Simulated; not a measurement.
Molecular dynamics, with input and output: CH$_{9}$OPSi$_{2}$ (part 2 of 3)

CH$_{9}$OPSi$_{2}$, SMILES C[SiH](P)[SiH2]O; RKS PBE-D4/STO-3G. It belongs to a series of runs on one base structure; here: dynamics from the last frame of an earlier run.

Geometry of the input (Å):
```
C  -1.7848  0.8698  -0.3234
Si -0.3775  -0.3694  -0.3112
P  -0.3968  -1.8166  1.3867
Si 1.6808  0.5954  -0.4883
O  2.0784  1.7676  0.7602
H  -2.6711  0.5103  -0.8594
H  -2.0666  1.2186  0.6938
H  -1.4380  1.7728  -0.8530
H  -0.5246  -1.0981  -1.4827
H  0.7331  -2.5529  0.9891
H  -1.2677  -2.5773  0.6124
H  2.6771  -0.4613  -0.5489
H  1.7724  1.3363  -1.7337
H  2.1849  1.1563  1.5985
```

Output, continued:
```
md step   101: t =    50.50 fs  T =   273.9 K  F+E_penalty+E_count = -27929.14961259 eV  E_kin = 0.424863 eV  conserved = -27928.72474925 eV  (26 SCF iters, 3 dispersion substeps)
md step   102: t =    51.00 fs  T =   265.8 K  F+E_penalty+E_count = -27929.13699342 eV  E_kin = 0.412271 eV  conserved = -27928.72472229 eV  (26 SCF iters, 3 dispersion substeps)
these checks for a lower state are left out or cut short: starts, cluster_reference, orbital_swaps, neighbouring_geometries, increment
616 factors; integrals over basis functions are off by at most 2.8e-5 eV
mean field -27928.75538305 eV, -1026.3628295369 hartree, gradient 1.3e-5 eV, S^2 0.000000; 0 other end points of the search recorded, 0 dependent functions left out
the calculation of the forces begins
reference -27928.75541008 eV, -1026.3628305302 hartree; 33, 33 occupied and 13, 13 virtual orbitals, 616 factors
616 factors; integrals over basis functions are off by at most 2.8e-5 eV
mean field -27928.75538305 eV, -1026.3628295369 hartree, gradient 1.3e-5 eV, S^2 0.000000; 1 other end points of the search recorded, 0 dependent functions left out
the calculation of the forces begins
reference -27928.75541008 eV, -1026.3628305302 hartree; 33, 33 occupied and 13, 13 virtual orbitals, 616 factors
md step   103: t =    51.50 fs  T =   251.0 K  F+E_penalty+E_count = -27929.11391013 eV  E_kin = 0.389366 eV  conserved = -27928.72454432 eV  (24 SCF iters, 3 dispersion substeps)
```

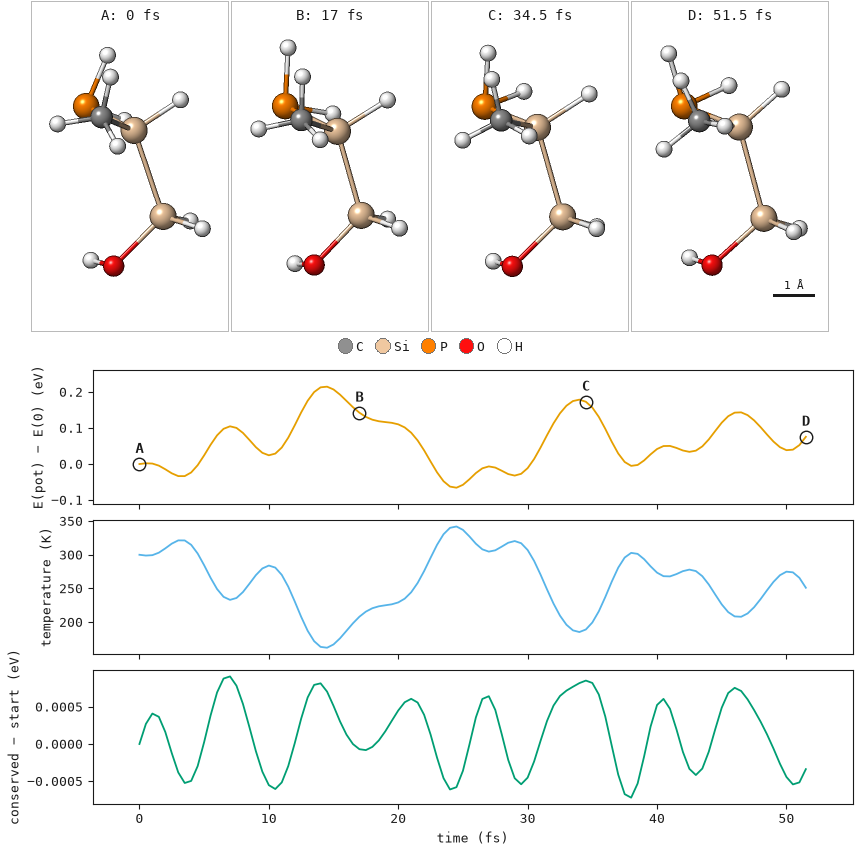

**Figure 1.** Frames of the molecular dynamics (ball-and-stick, seen at an oblique angle) above the curves, on which the letters mark them. The trajectory kept here has 104 frames over 51.5 fs. The temperature starts at 300 K, ranges from 162 to 342 K and averages 260 K over the second half. The potential energy ends 0.076 eV above its first value. The conserved quantity stays within 0.0016 eV. After an unweighted best fit of the last frame on the first, the root-mean-square displacement is 0.48 Å, and H10 has moved furthest (0.84 Å).

```
Total energy: -27929.11393716 eV, -1026.3760061571 hartree
Atom 0 at    -1.685436     0.871196    -0.233494 Å, force     0.589621    -1.181704     1.115219 eV/Å
Atom 1 at    -0.328918    -0.517191    -0.410052 Å, force    -0.134273     2.719531     1.105199 eV/Å
Atom 2 at    -0.435942    -1.770720     1.398896 Å, force     0.422496    -0.138456     0.864486 eV/Å
Atom 3 at     1.694805     0.691283    -0.508036 Å, force    -0.595827    -0.551972     0.044372 eV/Å
Atom 4 at     2.047418     1.754148     0.829404 Å, force    -0.176662     0.029148    -0.337718 eV/Å
Atom 5 at    -2.657818     0.395113    -0.028834 Å, force    -0.186332    -0.057144    -0.222438 eV/Å
Atom 6 at    -1.484045     1.488252     0.687884 Å, force     0.075161    -0.112142    -1.041331 eV/Å
Atom 7 at    -1.782976     1.471601    -1.142117 Å, force     0.065421     0.466404    -0.073416 eV/Å
Atom 8 at    -0.639097    -1.330505    -1.526075 Å, force    -0.106066    -0.476354    -1.179565 eV/Å
Atom 9 at    -0.049431    -2.842352     0.585276 Å, force     0.247241    -0.711946     0.045562 eV/Å
Atom 10 at    -1.789256    -2.196056     1.345053 Å, force    -0.145777     0.297908    -0.416443 eV/Å
Atom 11 at     2.820320    -0.214888    -0.780379 Å, force    -0.032477     0.002556     0.074008 eV/Å
Atom 12 at     1.637211     1.636250    -1.609326 Å, force    -0.036323     0.019369    -0.169861 eV/Å
Atom 13 at     2.112012     1.130979     1.644328 Å, force     0.013795    -0.305197     0.191926 eV/Å
Dipole moment:    -0.059414    -0.260317    -0.034294 e Å
```

Trajectory as extended XYZ (Å, eV, eV/Å), 33 of the 104 frames kept, from step=0 to step=103:
```
14
Properties=species:S:1:pos:R:3:forces:R:3 step=0 time_fs=0.0 energy=-27929.18954 temperature=300.0
C    -1.7848    0.8698   -0.3234    0.2236   0.7597   0.5567
Si   -0.3775   -0.3694   -0.3112    1.1122   0.6825   1.3352
P    -0.3968   -1.8166    1.3867   -0.5059   0.8717   0.8336
Si    1.6808    0.5954   -0.4883   -0.3036   0.5064   0.3950
O     2.0784    1.7676    0.7602    0.0304  -0.3588  -0.0782
H    -2.6711    0.5103   -0.8594   -0.2291  -0.1985   0.0953
H    -2.0666    1.2186    0.6938   -0.0963  -0.2852  -0.3042
H    -1.4380    1.7728   -0.8530   -0.0693   0.0609  -0.1181
H    -0.5246   -1.0981   -1.4827   -0.2150  -1.0988  -1.7605
H     0.7331   -2.5529    0.9892    0.2764  -0.1069  -0.5286
H    -1.2677   -2.5773    0.6124   -0.4139  -0.8753  -0.1261
H     2.6771   -0.4613   -0.5489    0.2130  -0.2455   0.0194
H     1.7724    1.3363   -1.7337    0.0375   0.1431  -0.0850
H     2.1849    1.1563    1.5985   -0.0601   0.1445  -0.2346
14
Properties=species:S:1:pos:R:3:forces:R:3 step=3 time_fs=1.5 energy=-27929.19398 temperature=303.1
C    -1.7848    0.8763   -0.3278    0.5964   0.0927   1.5279
Si   -0.3675   -0.3708   -0.3162    0.6273   0.7359   1.3445
P    -0.3970   -1.8151    1.3903   -0.7499   0.2249   0.2345
Si    1.6724    0.5978   -0.4863   -0.2042   0.2231   0.7753
O     2.0769    1.7651    0.7586    0.0625  -0.3967   0.1076
H    -2.6623    0.4824   -0.8377   -0.5148  -0.0546  -0.0410
H    -2.0293    1.2405    0.6991   -0.2644  -0.5766  -0.3955
H    -1.4505    1.7802   -0.8177    0.1502   0.6302  -0.8675
H    -0.5187   -1.1121   -1.4821   -0.2019  -1.0399  -1.7015
H     0.6954   -2.5842    0.9442    0.3848   0.0397  -0.3491
H    -1.2736   -2.6166    0.6188   -0.1880  -0.2799   0.2640
H     2.6539   -0.4680   -0.5413    0.3065  -0.2798   0.0023
H     1.7667    1.3266   -1.7118    0.0739   0.4341  -0.6018
H     2.2012    1.1447    1.5910   -0.0785   0.2470  -0.2997
14
Properties=species:S:1:pos:R:3:forces:R:3 step=6 time_fs=3.0 energy=-27929.22304 temperature=321.4
C    -1.7838    0.8831   -0.3295    0.7981  -0.2672   1.4420
Si   -0.3569   -0.3718   -0.3201   -0.0283   0.1117   0.3372
P    -0.3977   -1.8134    1.3941   -0.7526  -0.5966  -0.4349
Si    1.6639    0.6004   -0.4837    0.0908  -0.0001   0.8057
O     2.0755    1.7621    0.7573    0.0513  -0.2461   0.0223
H    -2.6640    0.4535   -0.8166   -0.3744   0.2255   0.0226
H    -1.9977    1.2504    0.6966   -0.4439  -0.6423  -0.1128
H    -1.4602    1.8001   -0.8002    0.1034   0.5521  -1.1314
H    -0.5169   -1.1474   -1.5164   -0.0498  -0.3215  -0.6331
H     0.6656   -2.6144    0.8920    0.2693   0.3290  -0.0580
H    -1.2835   -2.6620    0.6308    0.0468   0.3359   0.6169
H     2.6370   -0.4804   -0.5336    0.2573  -0.1546  -0.0069
H     1.7625    1.3259   -1.7024    0.0835   0.5196  -0.7800
H     2.2158    1.1381    1.5776   -0.0515   0.1545  -0.0895
14
Properties=species:S:1:pos:R:3:forces:R:3 step=10 time_fs=5.0 energy=-27929.16549 temperature=284.5
C    -1.7802    0.8915   -0.3283    0.9134  -0.0766   0.2433
Si   -0.3430   -0.3730   -0.3252   -0.9277  -0.8068  -1.0237
P    -0.3994   -1.8119    1.3986   -0.4121  -1.3494  -1.0363
Si    1.6528    0.6038   -0.4793    0.6790  -0.0232   0.1572
O     2.0737    1.7577    0.7554    0.0011   0.0782  -0.2215
H    -2.6768    0.4237   -0.7871    0.1244   0.6160   0.1920
H    -1.9706    1.2431    0.6915   -0.5542  -0.4095   0.4633
H    -1.4712    1.8407   -0.8126   -0.2758  -0.5003  -0.6738
H    -0.5155   -1.2021   -1.5789    0.1645   0.6694   0.8075
H     0.6340   -2.6426    0.8217    0.0488   0.6906   0.3571
H    -1.2952   -2.7100    0.6676    0.1088   0.8235   0.7534
H     2.6224   -0.5011   -0.5235    0.0702   0.1513  -0.0148
H     1.7594    1.3412   -1.7139    0.0350   0.2214  -0.3261
H     2.2340    1.1335    1.5582    0.0246  -0.0845   0.3224
14
Properties=species:S:1:pos:R:3:forces:R:3 step=13 time_fs=6.5 energy=-27929.09180 temperature=237.6
C    -1.7756    0.8976   -0.3265    0.8726   0.0764  -0.3126
Si   -0.3333   -0.3745   -0.3297   -1.5095  -1.1488  -1.4612
P    -0.4011   -1.8119    1.4012   -0.0388  -1.3813  -1.1198
Si    1.6450    0.6064   -0.4759    1.0994   0.0861  -0.5158
O     2.0723    1.7544    0.7537    0.0126   0.1813  -0.1455
H    -2.6847    0.4158   -0.7606    0.3206   0.6893   0.1727
H    -1.9639    1.2267    0.6976   -0.4532  -0.1799   0.5399
H    -1.4854    1.8615   -0.8399   -0.4447  -1.0975  -0.1704
H    -0.5109   -1.2289   -1.6092    0.2426   1.0323   1.3122
H     0.6122   -2.6474    0.7769    0.0032   0.7716   0.5589
H    -1.3015   -2.7266    0.7136   -0.0718   0.8409   0.5780
H     2.6137   -0.5135   -0.5163   -0.0458   0.3470  -0.0254
H     1.7582    1.3589   -1.7318   -0.0239  -0.1207   0.2172
H     2.2480    1.1286    1.5505    0.0367  -0.0969   0.3717
14
Properties=species:S:1:pos:R:3:forces:R:3 step=16 time_fs=8.0 energy=-27929.10313 temperature=244.6
C    -1.7694    0.9038   -0.3252    0.7345  -0.0559  -0.0574
Si   -0.3248   -0.3770   -0.3354   -1.9788  -1.1405  -1.3582
P    -0.4028   -1.8127    1.4031    0.3485  -0.9129  -0.8808
Si    1.6380    0.6090   -0.4728    1.3847   0.1868  -1.0071
O     2.0710    1.7514    0.7518    0.0951   0.1170   0.2110
H    -2.6861    0.4223   -0.7307    0.2202   0.4991  -0.0036
H    -1.9666    1.2064    0.7146   -0.1987  -0.0083   0.1418
H    -1.5087    1.8596   -0.8712   -0.3714  -1.0668   0.1479
H    -0.5012   -1.2339   -1.6120    0.2385   1.0331   1.2876
H     0.5907   -2.6359    0.7439    0.0976   0.6270   0.5988
H    -1.3096   -2.7256    0.7718   -0.4043   0.5796   0.2257
H     2.6041   -0.5187   -0.5097   -0.0726   0.4268  -0.0440
H     1.7564    1.3741   -1.7452   -0.0712  -0.3677   0.6053
H     2.2626    1.1221    1.5503   -0.0222   0.0824   0.1328
14
Properties=species:S:1:pos:R:3:forces:R:3 step=19 time_fs=9.5 energy=-27929.15840 temperature=279.7
C    -1.7620    0.9098   -0.3240    0.5247  -0.6055   0.7006
Si   -0.3178   -0.3803   -0.3421   -2.3086  -0.7667  -0.7175
P    -0.4042   -1.8142    1.4043    0.6415  -0.1058  -0.4355
Si    1.6321    0.6118   -0.4705    1.4942   0.2331  -1.1639
O     2.0699    1.7485    0.7502    0.1934   0.0486   0.5880
H    -2.6831    0.4392   -0.7010   -0.0750   0.1245  -0.2378
H    -1.9736    1.1859    0.7343    0.1135   0.1594  -0.3996
H    -1.5397    1.8358   -0.8998   -0.0911  -0.4138   0.1566
H    -0.4864   -1.2173   -1.5879    0.1523   0.6703   0.7364
H     0.5715   -2.6113    0.7235    0.2924   0.2743   0.4688
H    -1.3265   -2.7124    0.8348   -0.7499   0.1789  -0.1751
H     2.5932   -0.5149   -0.5041    0.0056   0.3669  -0.0700
H     1.7531    1.3817   -1.7460   -0.0903  -0.4336   0.6949
H     2.2768    1.1173    1.5529   -0.1028   0.2695  -0.1459
14
Properties=species:S:1:pos:R:3:forces:R:3 step=23 time_fs=11.5 energy=-27929.11638 temperature=252.6
C    -1.7506    0.9158   -0.3202    0.1033  -1.6554   1.3069
Si   -0.3113   -0.3855   -0.3517   -2.4890   0.2359   0.8834
P    -0.4054   -1.8162    1.4055    0.6009   0.8525   0.0833
Si    1.6260    0.6158   -0.4688    1.4051   0.1729  -0.8203
O     2.0687    1.7448    0.7493    0.2263   0.2037   0.7023
H    -2.6824    0.4646   -0.6697   -0.3017  -0.3385  -0.3882
H    -1.9782    1.1649    0.7468    0.4068   0.4573  -0.6312
H    -1.5826    1.7941   -0.9339    0.3482   0.7025  -0.0936
H    -0.4624   -1.1760   -1.5360   -0.0681  -0.3150  -0.7325
H     0.5564   -2.5712    0.7109    0.5292  -0.3388   0.1490
H    -1.3740   -2.6896    0.9121   -0.7902  -0.1205  -0.4950
H     2.5795   -0.4984   -0.4990    0.2246   0.1222  -0.1082
H     1.7458    1.3781   -1.7254   -0.0657  -0.2183   0.3193
H     2.2921    1.1196    1.5516   -0.1296   0.2394  -0.1752
14
Properties=species:S:1:pos:R:3:forces:R:3 step=26 time_fs=13.0 energy=-27929.01387 temperature=187.1
C    -1.7418    0.9171   -0.3148   -0.2897  -1.9348   0.6756
Si   -0.3086   -0.3892   -0.3583   -2.4776   0.9161   2.0134
P    -0.4059   -1.8171    1.4064    0.2457   1.0667   0.1719
Si    1.6227    0.6190   -0.4682    1.2648   0.0062  -0.2788
O     2.0682    1.7423    0.7498    0.1573   0.4966   0.4808
H    -2.6885    0.4763   -0.6555   -0.1006  -0.4558  -0.2890
H    -1.9723    1.1599    0.7413    0.4422   0.6897  -0.2592
H    -1.6072    1.7771   -0.9607    0.5120   0.8422   0.0344
H    -0.4456   -1.1507   -1.5121   -0.2181  -0.9981  -1.7582
H     0.5577   -2.5481    0.7060    0.4971  -0.6731  -0.0144
H    -1.4290   -2.6745    0.9585   -0.3276   0.0111  -0.5027
H     2.5744   -0.4824   -0.4978    0.3849  -0.0798  -0.1320
H     1.7387    1.3696   -1.7013   -0.0215   0.1056  -0.2165
H     2.3005    1.1273    1.5465   -0.0690   0.0073   0.0748
14
Properties=species:S:1:pos:R:3:forces:R:3 step=29 time_fs=14.5 energy=-27928.97471 temperature=162.0
C    -1.7335    0.9150   -0.3082   -0.6455  -1.5773  -0.6226
Si   -0.3079   -0.3923   -0.3633   -2.4384   0.8812   2.1055
P    -0.4062   -1.8173    1.4075   -0.0817   0.8842   0.0049
Si    1.6204    0.6221   -0.4679    1.1849  -0.2286   0.2125
O     2.0679    1.7405    0.7509    0.0781   0.7651   0.2520
H    -2.6966    0.4785   -0.6473    0.2671  -0.3866  -0.0793
H    -1.9570    1.1696    0.7306    0.3531   0.8296   0.3044
H    -1.6210    1.7771   -0.9863    0.5330   0.2988   0.5154
H    -0.4333   -1.1456   -1.5242   -0.2404  -0.9910  -1.7455
H     0.5692   -2.5391    0.7011    0.1984  -0.7547   0.0093
H    -1.4907   -2.6590    0.9942    0.3314   0.2719  -0.4257
H     2.5775   -0.4680   -0.4995    0.4459  -0.1851  -0.1463
H     1.7311    1.3634   -1.6817    0.0177   0.4074  -0.6964
H     2.3075    1.1352    1.5430   -0.0037  -0.2148   0.3119
14
Properties=species:S:1:pos:R:3:forces:R:3 step=32 time_fs=16.0 energy=-27929.01422 temperature=187.1
C    -1.7264    0.9100   -0.3028   -0.8682  -0.9554  -1.4442
Si   -0.3090   -0.3948   -0.3668   -2.3570   0.1613   1.1474
P    -0.4065   -1.8168    1.4085   -0.1612   0.5784  -0.2647
Si    1.6190    0.6251   -0.4675    1.2348  -0.4072   0.3216
O     2.0677    1.7397    0.7523    0.0769   0.8297   0.2882
H    -2.6991    0.4725   -0.6408    0.4956  -0.2519   0.1215
H    -1.9342    1.1969    0.7258    0.2646   0.7451   0.5001
H    -1.6234    1.7834   -1.0009    0.5016  -0.3117   0.8893
H    -0.4259   -1.1607   -1.5721   -0.1597  -0.3208  -0.6865
H     0.5847   -2.5460    0.6967   -0.2577  -0.6227   0.1731
H    -1.5456   -2.6378    1.0207    0.8598   0.4367  -0.3693
H     2.5899   -0.4573   -0.5043    0.3628  -0.1426  -0.1484
H     1.7238    1.3655   -1.6765    0.0236   0.4943  -0.8035
H     2.3142    1.1388    1.5458   -0.0159  -0.2332   0.2752
14
Properties=species:S:1:pos:R:3:forces:R:3 step=35 time_fs=17.5 energy=-27929.05869 temperature=215.6
C    -1.7208    0.9033   -0.2998   -0.8500  -0.3386  -1.1091
Si   -0.3119   -0.3971   -0.3694   -2.1517  -0.6312   0.0331
P    -0.4069   -1.8160    1.4093   -0.0002   0.3887  -0.4717
Si    1.6186    0.6278   -0.4668    1.3809  -0.4325  -0.0383
O     2.0676    1.7401    0.7542    0.1539   0.6973   0.5707
H    -2.6915    0.4610   -0.6319    0.3983  -0.1517   0.2248
H    -1.9055    1.2397    0.7307    0.2354   0.3562   0.0788
H    -1.6150    1.7837   -0.9970    0.4565  -0.5514   0.8196
H    -0.4221   -1.1827   -1.6347   -0.0819   0.4107   0.5233
H     0.5947   -2.5662    0.6959   -0.6694  -0.4133   0.3410
H    -1.5824   -2.6075    1.0391    1.0705   0.4088  -0.3685
H     2.6099   -0.4495   -0.5122    0.1690   0.0097  -0.1377
H     1.7170    1.3779   -1.6879   -0.0060   0.3076  -0.4515
H     2.3204    1.1377    1.5540   -0.1055  -0.0604  -0.0145
14
Properties=species:S:1:pos:R:3:forces:R:3 step=39 time_fs=19.5 energy=-27929.07510 temperature=226.4
C    -1.7156    0.8936   -0.2984   -0.3687   0.1322   0.3718
Si   -0.3184   -0.4011   -0.3729   -1.6625  -1.1989  -0.7577
P    -0.4074   -1.8144    1.4100    0.4340   0.5026  -0.4917
Si    1.6197    0.6308   -0.4660    1.5343  -0.2793  -0.7840
O     2.0679    1.7419    0.7579    0.2200   0.5089   0.8327
H    -2.6701    0.4407   -0.6128   -0.1503  -0.0987   0.1849
H    -1.8596    1.3062    0.7372    0.1497  -0.3870  -0.6519
H    -1.5888    1.7673   -0.9674    0.3834  -0.1895   0.0420
H    -0.4196   -1.1973   -1.6985   -0.0554   0.9002   1.4306
H     0.5852   -2.6065    0.7065   -0.9048  -0.2087   0.3997
H    -1.5969   -2.5546    1.0511    0.7788   0.0815  -0.4484
H     2.6414   -0.4381   -0.5274   -0.1099   0.2203  -0.1081
H     1.7075    1.4032   -1.7156   -0.0539  -0.1138   0.2924
H     2.3249    1.1349    1.5636   -0.1947   0.1302  -0.3123
14
Properties=species:S:1:pos:R:3:forces:R:3 step=42 time_fs=21.0 energy=-27929.10252 temperature=244.3
C    -1.7125    0.8864   -0.2969    0.0788   0.1212   1.1615
Si   -0.3247   -0.4050   -0.3761   -1.1724  -1.2227  -0.7416
P    -0.4075   -1.8128    1.4100    0.7888   0.8332  -0.3061
Si    1.6219    0.6328   -0.4661    1.4956  -0.1238  -1.1422
O     2.0684    1.7442    0.7620    0.1578   0.5105   0.6873
H    -2.6564    0.4229   -0.5937   -0.5205  -0.0146   0.1082
H    -1.8213    1.3482    0.7279   -0.0078  -0.7717  -0.6793
H    -1.5593    1.7494   -0.9424    0.2976   0.2476  -0.6873
H    -0.4193   -1.1870   -1.7129   -0.0859   0.8701   1.4856
H     0.5561   -2.6424    0.7241   -0.7879  -0.1793   0.2831
H    -1.5878   -2.5122    1.0489    0.2117  -0.2882  -0.5384
H     2.6629   -0.4246   -0.5415   -0.2304   0.2810  -0.0826
H     1.6992    1.4204   -1.7309   -0.0663  -0.3329   0.6742
H     2.3237    1.1354    1.5638   -0.1591   0.0697  -0.2225
```

Time and hardware: the PBE-D4/STO-3G dynamics run behind this (14 atoms in its input) took 9.5 min of wall time on one thread of Intel Xeon Platinum 8259CL (Skylake/Cascade Lake), with a peak memory of 0.12 GiB. The command was `dft run input.yaml --threads 1 --pin off --max-ram 2048MiB --backend cpu --events-out ev --progress --plain --runs-dir out`. The host was shared, and the program was a development build.
